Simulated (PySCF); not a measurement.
**Spin–spin coupling calculation of C₅H₈F₂Si**

- system: C₅H₈F₂Si, SMILES FC(F)[SiH]1CC=CC1
- method: OPBE/STO-3G indirect spin-spin coupling, non-relativistic, gas phase (PySCF 2.14.0)

Some settings of this run were made unusual or wrong on purpose. The geometry comes from this level: GFN2-xTB.

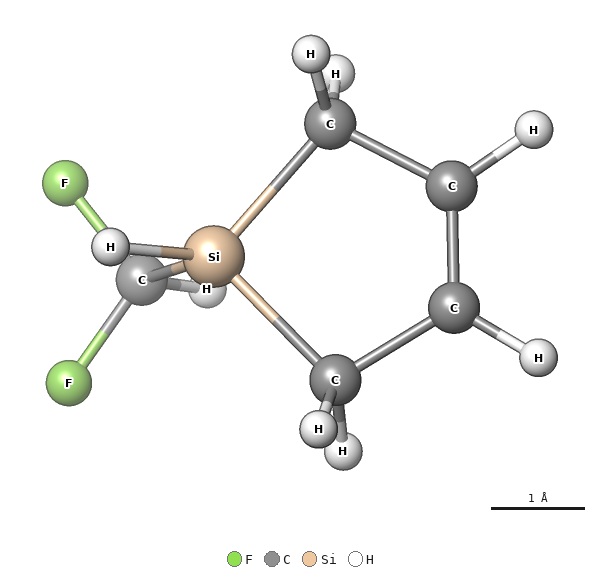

*The structure (ball-and-stick view, seen at a tilt).*

Bond lengths as drawn: C–C 1.32 to 1.50 Å, C–F 1.36 Å, C–H 1.08 to 1.10 Å, C–Si 1.91 to 1.94 Å and H–Si 1.46 Å.

## The input
```
{"job": {"kind": "j", "xc": "OPBE", "basis": "STO-3G", "scf": {"level_shift": 2.0, "max_cycle": 75}}, "charge": 0, "multiplicity": 1}
F      3.006479    -0.667921     0.832066
C      2.247829    -0.068723    -0.129803
F      2.966643     1.010773    -0.551329
Si     0.545376     0.500645     0.609964
C     -0.610466     1.151189    -0.758682
C     -1.744177     0.164630    -0.764115
C     -1.719172    -0.852990     0.078354
C     -0.556834    -0.999265     1.019757
H      2.202910    -0.768096    -0.977363
H      0.845652     1.417350     1.709039
H     -0.994063     2.150723    -0.551892
H     -0.151012     1.202701    -1.747505
H     -2.553284     0.320767    -1.462323
H     -2.506492    -1.591168     0.120523
H     -0.914987    -0.995724     2.049653
H     -0.072001    -1.965948     0.871294
```

The first line tells a small driver script what to run in PySCF; the rest is the geometry in Å.

Hardware: 1 CPU thread, shared host.

Launched with:
```bash
OMP_NUM_THREADS=1 python <driver script> task.json out
```

## The program's output
```
final grid: 134152 points
cycle   1  E = -675.5689446643  dE =  9.750e-01  |g| = 9.094e-01  |ddm| = 4.962e+00
cycle   2  E = -675.7986232430  dE = -2.297e-01  |g| = 4.724e-01  |ddm| = 6.840e-01
cycle   3  E = -675.8502017484  dE = -5.158e-02  |g| = 3.391e-01  |ddm| = 2.860e-01
cycle   4  E = -675.8738695470  dE = -2.367e-02  |g| = 2.524e-01  |ddm| = 1.801e-01
cycle   5  E = -675.8863613911  dE = -1.249e-02  |g| = 1.927e-01  |ddm| = 1.307e-01
cycle   6  E = -675.8931688754  dE = -6.807e-03  |g| = 1.495e-01  |ddm| = 9.385e-02
cycle   7  E = -675.8972281934  dE = -4.059e-03  |g| = 1.153e-01  |ddm| = 7.089e-02
cycle   8  E = -675.8996426202  dE = -2.414e-03  |g| = 8.894e-02  |ddm| = 5.469e-02
cycle   9  E = -675.9010750282  dE = -1.432e-03  |g| = 6.888e-02  |ddm| = 4.210e-02
cycle  10  E = -675.9019186139  dE = -8.436e-04  |g| = 5.390e-02  |ddm| = 3.217e-02
cycle  11  E = -675.9024391525  dE = -5.205e-04  |g| = 4.222e-02  |ddm| = 2.529e-02
cycle  12  E = -675.9027616173  dE = -3.225e-04  |g| = 3.318e-02  |ddm| = 1.999e-02
cycle  13  E = -675.9029631741  dE = -2.016e-04  |g| = 2.626e-02  |ddm| = 1.607e-02
cycle  14  E = -675.9030899168  dE = -1.267e-04  |g| = 2.093e-02  |ddm| = 1.284e-02
cycle  15  E = -675.9031721660  dE = -8.225e-05  |g| = 1.663e-02  |ddm| = 1.035e-02
cycle  16  E = -675.9032251113  dE = -5.295e-05  |g| = 1.330e-02  |ddm| = 8.430e-03
cycle  17  E = -675.9032596424  dE = -3.453e-05  |g| = 1.069e-02  |ddm| = 6.896e-03
cycle  18  E = -675.9032824346  dE = -2.279e-05  |g| = 8.668e-03  |ddm| = 5.709e-03
cycle  19  E = -675.9032977117  dE = -1.528e-05  |g| = 7.043e-03  |ddm| = 4.720e-03
cycle  20  E = -675.9033080036  dE = -1.029e-05  |g| = 5.746e-03  |ddm| = 3.904e-03
cycle  21  E = -675.9033149933  dE = -6.990e-06  |g| = 4.718e-03  |ddm| = 3.263e-03
cycle  22  E = -675.9033197912  dE = -4.798e-06  |g| = 3.891e-03  |ddm| = 2.731e-03
cycle  23  E = -675.9033231139  dE = -3.323e-06  |g| = 3.223e-03  |ddm| = 2.295e-03
cycle  24  E = -675.9033254406  dE = -2.327e-06  |g| = 2.679e-03  |ddm| = 1.942e-03
cycle  25  E = -675.9033270657  dE = -1.625e-06  |g| = 2.238e-03  |ddm| = 1.635e-03
cycle  26  E = -675.9033282142  dE = -1.148e-06  |g| = 1.876e-03  |ddm| = 1.384e-03
cycle  27  E = -675.9033290300  dE = -8.158e-07  |g| = 1.578e-03  |ddm| = 1.175e-03
cycle  28  E = -675.9033296136  dE = -5.836e-07  |g| = 1.330e-03  |ddm| = 9.989e-04
cycle  29  E = -675.9033300318  dE = -4.182e-07  |g| = 1.124e-03  |ddm| = 8.503e-04
cycle  30  E = -675.9033303324  dE = -3.005e-07  |g| = 9.518e-04  |ddm| = 7.239e-04
cycle  31  E = -675.9033305491  dE = -2.167e-07  |g| = 8.079e-04  |ddm| = 6.169e-04
cycle  32  E = -675.9033307062  dE = -1.571e-07  |g| = 6.867e-04  |ddm| = 5.269e-04
cycle  33  E = -675.9033308201  dE = -1.139e-07  |g| = 5.848e-04  |ddm| = 4.502e-04
cycle  34  E = -675.9033309029  dE = -8.288e-08  |g| = 4.983e-04  |ddm| = 3.849e-04
cycle  35  E = -675.9033309632  dE = -6.024e-08  |g| = 4.254e-04  |ddm| = 3.289e-04
cycle  36  E = -675.9033310072  dE = -4.401e-08  |g| = 3.634e-04  |ddm| = 2.816e-04
cycle  37  E = -675.9033310394  dE = -3.218e-08  |g| = 3.106e-04  |ddm| = 2.412e-04
cycle  38  E = -675.9033310629  dE = -2.353e-08  |g| = 2.657e-04  |ddm| = 2.066e-04
cycle  39  E = -675.9033310801  dE = -1.722e-08  |g| = 2.275e-04  |ddm| = 1.770e-04
cycle  40  E = -675.9033310928  dE = -1.264e-08  |g| = 1.948e-04  |ddm| = 1.518e-04
cycle  41  E = -675.9033311020  dE = -9.270e-09  |g| = 1.669e-04  |ddm| = 1.301e-04
cycle  42  E = -675.9033311088  dE = -6.806e-09  |g| = 1.430e-04  |ddm| = 1.116e-04
cycle  43  E = -675.9033311138  dE = -4.999e-09  |g| = 1.226e-04  |ddm| = 9.576e-05
cycle  44  E = -675.9033311175  dE = -3.678e-09  |g| = 1.052e-04  |ddm| = 8.219e-05
cycle  45  E = -675.9033311202  dE = -2.705e-09  |g| = 9.019e-05  |ddm| = 7.054e-05
cycle  46  E = -675.9033311222  dE = -1.992e-09  |g| = 7.737e-05  |ddm| = 6.056e-05
cycle  47  E = -675.9033311237  dE = -1.461e-09  |g| = 6.640e-05  |ddm| = 5.200e-05
cycle  48  E = -675.9033311248  dE = -1.079e-09  |g| = 5.698e-05  |ddm| = 4.465e-05
cycle  49  E = -675.9033311255  dE = -7.904e-10  |g| = 4.891e-05  |ddm| = 3.835e-05
cycle  50  E = -675.9033311261  dE = -5.946e-10  |g| = 4.199e-05  |ddm| = 3.295e-05
cycle  51  E = -675.9033311266  dE = -4.245e-10  |g| = 3.605e-05  |ddm| = 2.831e-05
cycle  52  E = -675.9033311269  dE = -3.217e-10  |g| = 3.096e-05  |ddm| = 2.433e-05
level shift removed, Fock matrix diagonalised once more
converged SCF energy = -675.9033311269

Indirect spin-spin couplings (Hz)
  i      j    bonds     total        FC       PSO       DSO        SD
  0 F    1 C    1   -241.495  -223.776   -21.713     1.439     2.555
  0 F    2 F    2    217.203   -27.695   163.423     0.243    81.232
  0 F    3 Si   2     -8.555    -6.622     0.531    -0.075    -2.388
  0 F    4 C    3      0.211    -0.082     0.259    -0.231     0.265
  0 F    7 C    3      0.018    -0.205     0.193     0.059    -0.028
  0 F    8 H    2     23.899    21.252     5.331    -0.104    -2.580
  0 F    9 H    3      0.785     0.257     0.701     0.139    -0.312
  0 F   11 H    4      0.290     0.019     1.086    -0.766    -0.048
  0 F   13 H    5     -0.246    -0.011     0.500    -0.698    -0.037
  0 F   15 H    4      1.178     0.201     0.403     0.719    -0.145
  1 C    2 F    1   -241.506  -223.786   -21.714     1.439     2.556
  1 C    3 Si   1    -39.883   -39.525     1.069    -0.168    -1.259
  1 C    4 C    2      0.828     0.779     0.009     0.040         -
  1 C    5 C    3      0.538     0.536     0.008    -0.006         -
  1 C    6 C    3      0.540     0.538     0.008    -0.006         -
  1 C    7 C    2      0.825     0.776     0.009     0.040         -
  1 C    8 H    1    108.920   107.657    -0.391     1.653         -
  1 C    9 H    2      2.048     1.983     0.028     0.037         -
  1 C   10 H    3      1.768     1.860     0.079    -0.171         -
  1 C   11 H    3      1.369     1.044     0.035     0.290         -
  1 C   12 H    4      0.181     0.278     0.070    -0.167         -
  1 C   13 H    4      0.181     0.279     0.070    -0.167         -
  1 C   14 H    3      1.763     1.855     0.079    -0.171         -
  1 C   15 H    3      1.374     1.048     0.035     0.290         -
  2 F    3 Si   2     -8.571    -6.632     0.524    -0.075    -2.388
  2 F    4 C    3      0.021    -0.202     0.194     0.058    -0.028
  2 F    7 C    3      0.210    -0.084     0.259    -0.231     0.265
  2 F    8 H    2     23.921    21.276     5.330    -0.104    -2.581
  2 F    9 H    3      0.784     0.254     0.698     0.144    -0.311
  2 F   11 H    4      1.176     0.199     0.408     0.714    -0.144
  2 F   12 H    5     -0.246    -0.011     0.502    -0.699    -0.037
  2 F   15 H    4      0.291     0.020     1.086    -0.767    -0.048
  3 Si   4 C    1    -34.889   -35.212     1.648    -0.121    -1.203
  3 Si   5 C    2      0.382     0.239     0.140    -0.024     0.027
  3 Si   6 C    2      0.384     0.241     0.140    -0.024     0.027
  3 Si   7 C    1    -34.902   -35.225     1.647    -0.121    -1.203
  3 Si   8 H    2     -6.524    -6.541     0.022     0.010    -0.015
  3 Si   9 H    1   -175.530  -176.082     1.280    -0.441    -0.287
  3 Si  10 H    2      5.015     4.905     0.197     0.038    -0.125
  3 Si  11 H    2      4.320     4.215     0.146     0.038    -0.078
  3 Si  12 H    3     -6.351    -6.628    -0.057     0.285     0.049
  3 Si  13 H    3     -6.354    -6.631    -0.057     0.285     0.049
  3 Si  14 H    2      5.003     4.892     0.197     0.039    -0.126
  3 Si  15 H    2      4.337     4.231     0.146     0.038    -0.078
  4 C    5 C    1     26.696    27.718    -1.270     0.248         -
  4 C    6 C    2      0.266     0.497    -0.229    -0.002         -
  4 C    7 C    2      3.239     3.386    -0.165     0.018         -
  4 C    8 H    3     -0.268    -0.367     0.008     0.091         -
  4 C    9 H    2      1.778     1.969     0.014    -0.205         -
  4 C   10 H    1     95.996    95.148    -0.168     1.016         -
  4 C   11 H    1     99.407    98.552    -0.184     1.039         -
  4 C   12 H    2     -0.609    -0.235    -0.155    -0.220         -
  4 C   13 H    3      6.132     6.595     0.001    -0.463         -
  4 C   14 H    3     -0.412    -0.155     0.018    -0.275         -
  4 C   15 H    3     -0.079     0.174     0.017    -0.269         -
  5 C    6 C    1     47.945    54.822    -7.118     0.240         -
  5 C    7 C    2      0.266     0.497    -0.229    -0.002         -
  5 C    9 H    3      1.346     1.680    -0.024    -0.310         -
  5 C   10 H    2     -7.167    -7.126    -0.006    -0.034         -
  5 C   11 H    2     -6.928    -6.889    -0.013    -0.026         -
  5 C   12 H    1    121.152   120.522    -0.429     1.058         -
  5 C   13 H    2     -3.365    -1.497    -1.445    -0.424         -
  5 C   14 H    3      5.239     5.667    -0.090    -0.337         -
  5 C   15 H    3      5.123     5.544    -0.091    -0.329         -
  6 C    7 C    1     26.697    27.718    -1.269     0.248         -
  6 C    9 H    3      1.342     1.675    -0.024    -0.310         -
  6 C   10 H    3      5.238     5.665    -0.091    -0.336         -
  6 C   11 H    3      5.127     5.549    -0.091    -0.330         -
  6 C   12 H    2     -3.363    -1.494    -1.445    -0.424         -
  6 C   13 H    1    121.155   120.526    -0.429     1.058         -
  6 C   14 H    2     -7.159    -7.118    -0.007    -0.034         -
  6 C   15 H    2     -6.944    -6.905    -0.013    -0.026         -
  7 C    8 H    3     -0.268    -0.366     0.008     0.090         -
  7 C    9 H    2      1.777     1.967     0.014    -0.205         -
  7 C   10 H    3     -0.416    -0.160     0.018    -0.274         -
  7 C   11 H    3     -0.074     0.179     0.017    -0.270         -
  7 C   12 H    3      6.130     6.592     0.001    -0.463         -
  7 C   13 H    2     -0.607    -0.232    -0.155    -0.220         -
  7 C   14 H    1     96.051    95.204    -0.169     1.016         -
  7 C   15 H    1     99.401    98.546    -0.184     1.039         -
  8 H    9 H    3      5.684     7.565     0.269    -2.150         -
  8 H   10 H    4     -0.908    -0.076     0.213    -1.044         -
  8 H   11 H    4      1.155     0.201    -0.171     1.125         -
  8 H   12 H    5     -0.392    -0.039     0.108    -0.461         -
  8 H   13 H    5     -0.393    -0.038     0.108    -0.463         -
  8 H   14 H    4     -0.910    -0.077     0.213    -1.046         -
  8 H   15 H    4      1.150     0.200    -0.171     1.121         -
  9 H   10 H    3      2.219     2.136    -0.096     0.179         -
  9 H   11 H    3      1.827     3.256     0.181    -1.610         -
  9 H   12 H    4     -0.490     0.759     0.211    -1.460         -
  9 H   13 H    4     -0.492     0.757     0.211    -1.460         -
  9 H   14 H    3      2.211     2.129    -0.096     0.178         -
  9 H   15 H    3      1.830     3.261     0.181    -1.611         -
 10 H   11 H    2    -16.738   -15.604     0.561    -1.695         -
 10 H   12 H    3      2.100     2.530     0.101    -0.531         -
 10 H   13 H    4     -3.751    -2.339     0.252    -1.665         -
 10 H   14 H    4      0.510     1.347     0.139    -0.977         -
 10 H   15 H    4      1.163     2.626     0.321    -1.784         -
 11 H   12 H    3      1.984     2.376     0.090    -0.482         -
 11 H   13 H    4     -3.757    -2.365     0.248    -1.640         -
 11 H   14 H    4      1.152     2.615     0.321    -1.784         -
 11 H   15 H    4      0.291     1.119     0.147    -0.975         -
 12 H   13 H    3      4.994     5.929    -0.332    -0.604         -
 12 H   14 H    4     -3.740    -2.327     0.252    -1.666         -
 12 H   15 H    4     -3.766    -2.374     0.248    -1.639         -
 13 H   14 H    3      2.099     2.528     0.101    -0.530         -
 13 H   15 H    3      1.984     2.377     0.091    -0.484         -
 14 H   15 H    2    -16.720   -15.583     0.561    -1.698         -
```

## Outcome

- outcome: converged
- total energy: −675.903331 hartree
- HOMO: −2.55 eV
- LUMO: 2.61 eV
- dipole moment: 0.68 D
- wall time: 29 s
- peak memory: 0.44 GiB

## Diagnosis

Some settings of this run were drawn to be unusual or wrong. It converged; results that depend on the unusual settings are not reference values.

Hardware: one thread of Arm Neoverse V1. The machine was shared with other jobs.
